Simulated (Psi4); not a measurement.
Property calculation, with input and output: C2H7NSi (part 1 of 2)

C2H7NSi, computed with PBE0/def2-TZVPP, RKS, dispersion D4 (Psi4 1.11).

The geometry was optimised with PBE0/def2-TZVP.

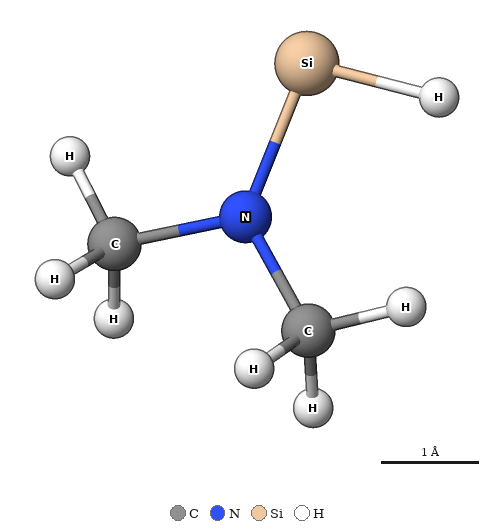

Fig. 1: The structure as given in the input (ball-and-stick view, seen at a tilt).

Summary:

```tsv
quantity	value
outcome	converged
total energy	−424.416984 hartree
dispersion energy	−0.007013 hartree
basis functions	233
HOMO	−6.20 eV
LUMO	−1.45 eV
dipole moment	2.25 D
hardware	2 threads of AMD EPYC (Zen 3), 128 GiB of memory available, shared host
wall time	36 s (CPU time 2.1 min)
peak memory	2.1 GiB
```

Input file (calc.py):
```python
import psi4

psi4.set_memory(4400000000)
psi4.set_num_threads(2)
psi4.core.set_output_file('output.dat', False)

with open('c2h7nsi.xyz') as f:
    atoms = ''.join(f.readlines()[2:])
molecule = psi4.geometry('0 1\n' + atoms + 'symmetry c1')

psi4.set_options({
    'basis': 'def2-TZVPP',
    'scf_type': 'df',
    'dft_radial_points': 99,
    'dft_spherical_points': 590,
})

e_tot, wfn = psi4.energy('pbe0-d4', molecule=molecule, return_wfn=True)
psi4.oeprop(wfn, 'DIPOLE', 'MULLIKEN_CHARGES', 'LOWDIN_CHARGES', 'WIBERG_LOWDIN_INDICES', title='PBE0-D4')
print('E =', round(e_tot, 9))
for k, v in sorted(psi4.core.scalar_variables().items()):
    print(f'{k:45s} {v:18.10f}')
```

File c2h7nsi.xyz:
```
11
C2H7NSi
C     -0.441431     1.265756    -0.319303
N     -0.151522    -0.154803    -0.320719
C      0.512219    -0.574724     0.894663
Si    -0.596743    -1.109860    -1.670363
H     -0.940042     1.548635    -1.247597
H      0.479705     1.853270    -0.225453
H     -1.093383     1.531507     0.521418
H      1.459640    -0.037309     1.025838
H      0.715204    -1.642998     0.860408
H     -0.110496    -0.359627     1.771925
H     -0.050787    -2.416238    -1.083534
```

Launch command:
```bash
python calc.py
```

Log:
```
=> Loading Basis Set <=

    Name: DEF2-TZVPP
    Role: ORBITAL
    Keyword: BASIS

   => PBE0-D4(BJ,EEQ)ATM: Empirical Dispersion <=

        a1 =       0.400856
        a2 =       5.029288
       alp =      16.000000
        s6 =       1.000000
        s8 =       1.200655
        s9 =       1.000000
        ga =       3.000000
        gc =       2.000000
        wf =       6.000000

         ---------------------------------------------------------
                                   SCF
                              RKS Reference
                        2 Threads,   4196 MiB Core
         ---------------------------------------------------------

  ==> Geometry <==

    Molecular point group: c1
    Full point group: C1

    Geometry (in Angstrom), charge = 0, multiplicity = 1:

       Center              X                  Y                   Z               Mass
    ------------   -----------------  -----------------  -----------------  -----------------
         C           -0.201765533837     1.600457255320     0.265112428342    12.000000000000
         N            0.088143466163     0.179898255320     0.263696428342    14.003074004430
         C            0.751884466163    -0.240022744680     1.479078428342    12.000000000000
         SI          -0.357077533837    -0.775158744680    -1.085947571658    27.976926534650
         H           -0.700376533837     1.883336255320    -0.663181571658     1.007825032230
         H            0.719370466163     2.187971255320     0.358962428342     1.007825032230
         H           -0.853717533837     1.866208255320     1.105833428342     1.007825032230
         H            1.699305466163     0.297392255320     1.610253428342     1.007825032230
         H            0.954869466163    -1.308296744680     1.444823428342     1.007825032230
         H            0.129169466163    -0.024925744680     2.356340428342     1.007825032230
         H            0.188878466163    -2.081536744680    -0.499118571658     1.007825032230

  Running in c1 symmetry.

  Rotational constants: A =      0.30721  B =      0.16043  C =      0.10972 [cm^-1]
  Rotational constants: A =   9209.79019  B =   4809.60903  C =   3289.36634 [MHz]
  Nuclear repulsion =  161.685385068227106

  Charge       = 0
  Multiplicity = 1
  Electrons    = 40
  Nalpha       = 20
  Nbeta        = 20

  ==> Algorithm <==

  SCF Algorithm Type is DF.
  DIIS enabled.
  MOM disabled.
  Fractional occupation disabled.
  Guess Type is SAD.
  Energy threshold   = 1.00e-06
  Density threshold  = 1.00e-06
  Integral threshold = 1.00e-12

  ==> Primary Basis <==

  Basis Set: DEF2-TZVPP
    Blend: DEF2-TZVPP
    Number of shells: 89
    Number of basis functions: 233
    Number of Cartesian functions: 261
    Spherical Harmonics?: true
    Max angular momentum: 3

  ==> DFT Potential <==

   => LibXC <=

    Version 7.1.2

   => Composite Functional: PBE0-D4BJEEQATM <=

    PBE0-d4bjeeqatm Hyb-GGA Exchange-Correlation Functional

    Deriv               =              1
    GGA                 =           TRUE
    Meta                =          FALSE

    Exchange Hybrid     =           TRUE
    MP2 Hybrid          =          FALSE

   => Exchange Functionals <=

    0.7500   Perdew, Burke & Ernzerhof

   => Exact (HF) Exchange <=

    0.2500               HF

   => Correlation Functionals <=

    1.0000   Perdew, Burke & Ernzerhof

   => LibXC Density Thresholds  <==

    XC_HYB_GGA_XC_PBEH:  1.00E-15

   => Molecular Quadrature <=

    Radial Scheme          =       TREUTLER
    Pruning Scheme         =           NONE
    Nuclear Scheme         =       TREUTLER

    Blocking Scheme        =         OCTREE
    BS radius alpha        =              1
    Pruning alpha          =              1
    Radial Points          =             99
    Spherical Points       =            590
    Total Points           =         604929
    Total Blocks           =           4259
    Max Points             =            256
    Max Functions          =            230
    Weights Tolerance      =       1.00E-15

   => Loading Basis Set <=

    Name: (DEF2-TZVPP AUX)
    Role: JKFIT
    Keyword: DF_BASIS_SCF

  ==> Integral Setup <==

  DFHelper Memory: AOs need 0.202 GiB; user supplied 0.202 GiB.
  SCF_SUBTYPE=INCORE selected. In-core MEM_DF algorithm will be used.
  Using in-core AOs.

  ==> MemDFJK: Density-Fitted J/K Matrices <==

    J tasked:                   Yes
    K tasked:                   Yes
    wK tasked:                   No
    Memory [MiB]:               207
    Algorithm:                 Core
    Schwarz Cutoff:           1E-12
    Mask sparsity (%):       3.0061
    Fitting Condition:        1E-10

   => Auxiliary Basis Set <=

  Basis Set: (DEF2-TZVPP AUX)
    Blend: DEF2-UNIVERSAL-JKFIT
    Number of shells: 155
    Number of basis functions: 481
    Number of Cartesian functions: 566
    Spherical Harmonics?: true
    Max angular momentum: 4

  Cached 50.0% of DFT collocation blocks in 1.556 [GiB].

  Minimum eigenvalue in the overlap matrix is 3.6119748319E-04.
  Reciprocal condition number of the overlap matrix is 4.0332556585E-05.
    Using symmetric orthogonalization.

  ==> Pre-Iterations <==

  SCF Guess: Superposition of Atomic Densities via on-the-fly atomic UHF (no occupation information).

   -------------------------
    Irrep   Nso     Nmo
   -------------------------
     A        233     233
   -------------------------
    Total     233     233
   -------------------------

  ==> Iterations <==

                           Total Energy        Delta E     RMS |[F,P]|

   @DF-RKS iter SAD:  -423.85192687811110   -4.23852e+02   0.00000e+00
   @DF-RKS iter   1:  -424.00976789921418   -1.57841e-01   3.93205e-03 ADIIS/DIIS
   @DF-RKS iter   2:  -422.91369088215475    1.09608e+00   6.89370e-03 ADIIS/DIIS
   @DF-RKS iter   3:  -424.36284288370871   -1.44915e+00   1.49278e-03 ADIIS/DIIS
   @DF-RKS iter   4:  -424.41371897252947   -5.08761e-02   3.74890e-04 ADIIS/DIIS
   @DF-RKS iter   5:  -424.41655685330068   -2.83788e-03   1.26019e-04 ADIIS/DIIS
   @DF-RKS iter   6:  -424.41696702269292   -4.10169e-04   2.51048e-05 DIIS
   @DF-RKS iter   7:  -424.41698316924345   -1.61466e-05   5.66996e-06 DIIS
   @DF-RKS iter   8:  -424.41698401058778   -8.41344e-07   1.04528e-06 DIIS
   @DF-RKS iter   9:  -424.41698403873750   -2.81497e-08   1.72481e-07 DIIS
  Energy and wave function converged.

  ==> Post-Iterations <==

   Electrons on quadrature grid:
      Ntotal   =   39.9999997540 ; deviation = -2.460e-07

    Orbital Energies [Eh]
    ---------------------

    Doubly Occupied:

       1A    -66.233214     2A    -14.403125     3A    -10.251200
       4A    -10.249521     5A     -5.311131     6A     -3.647661
       7A     -3.643904     8A     -3.640225     9A     -0.943816
      10A     -0.740971    11A     -0.660708    12A     -0.536132
      13A     -0.481455    14A     -0.480274    15A     -0.427030
      16A     -0.412715    17A     -0.391620    18A     -0.354228
      19A     -0.269599    20A     -0.227809

    Virtual:

      21A     -0.053286    22A      0.024460    23A      0.057647
      24A      0.078546    25A      0.093134    26A      0.112294
      27A      0.117125    28A      0.133908    29A      0.142043
      30A      0.159144    31A      0.166758    32A      0.181688
      33A      0.187357    34A      0.189119    35A      0.199731
      36A      0.243381    37A      0.245084    38A      0.268953
      39A      0.289392    40A      0.300664    41A      0.315746
      42A      0.344762    43A      0.355669    44A      0.366715
      45A      0.399536    46A      0.430014    47A      0.430112
      48A      0.438113    49A      0.451612    50A      0.465096
      51A      0.469036    52A      0.481990    53A      0.501852
      54A      0.516717    55A      0.561116    56A      0.579092
      57A      0.608594    58A      0.633852    59A      0.658172
      60A      0.679736    61A      0.691072    62A      0.783768
      63A      0.794795    64A      0.796274    65A      0.858962
      66A      0.869092    67A      0.880408    68A      0.910173
      69A      0.922368    70A      0.934219    71A      0.945721
      72A      0.972263    73A      0.980463    74A      0.985204
      75A      1.006686    76A      1.012180    77A      1.030122
      78A      1.061510    79A      1.073417    80A      1.089078
      81A      1.126889    82A      1.144490    83A      1.165703
      84A      1.167644    85A      1.211922    86A      1.228856
      87A      1.248469    88A      1.249608    89A      1.288754
      90A      1.316616    91A      1.326680    92A      1.328762
      93A      1.381211    94A      1.390188    95A      1.394865
      96A      1.401424    97A      1.440443    98A      1.454795
      99A      1.463583   100A      1.471950   101A      1.476945
     102A      1.532768   103A      1.538215   104A      1.574802
     105A      1.618690   106A      1.676177   107A      1.684118
     108A      1.701639   109A      1.717280   110A      1.769127
     111A      1.813875   112A      1.916013   113A      2.009582
     114A      2.028043   115A      2.063718   116A      2.071862
     117A      2.267085   118A      2.338655   119A      2.423146
     120A      2.528501   121A      2.540660   122A      2.564297
     123A      2.593169   124A      2.621963   125A      2.643074
     126A      2.690207   127A      2.773868   128A      2.786760
     129A      2.807348   130A      2.880691   131A      2.882376
     132A      2.897103   133A      2.904429   134A      2.915762
     135A      2.940940   136A      2.955799   137A      2.957388
     138A      2.972626   139A      3.056935   140A      3.074917
     141A      3.144002   142A      3.169629   143A      3.242446
     144A      3.303471   145A      3.324985   146A      3.326160
     147A      3.338473   148A      3.351379   149A      3.391538
     150A      3.438297   151A      3.444838   152A      3.447886
     153A      3.468277   154A      3.485945   155A      3.531932
     156A      3.546331   157A      3.567740   158A      3.578452
     159A      3.590425   160A      3.651580   161A      3.701775
     162A      3.704979   163A      3.710402   164A      3.724061
     165A      3.780685   166A      3.803114   167A      3.831209
     168A      3.894488   169A      3.917271   170A      3.953072
     171A      4.006711   172A      4.012916   173A      4.020297
     174A      4.050659   175A      4.069174   176A      4.113980
     177A      4.116054   178A      4.119618   179A      4.147619
     180A      4.180732   181A      4.242162   182A      4.256162
     183A      4.299156   184A      4.328906   185A      4.344542
     186A      4.372747   187A      4.390507   188A      4.451426
```
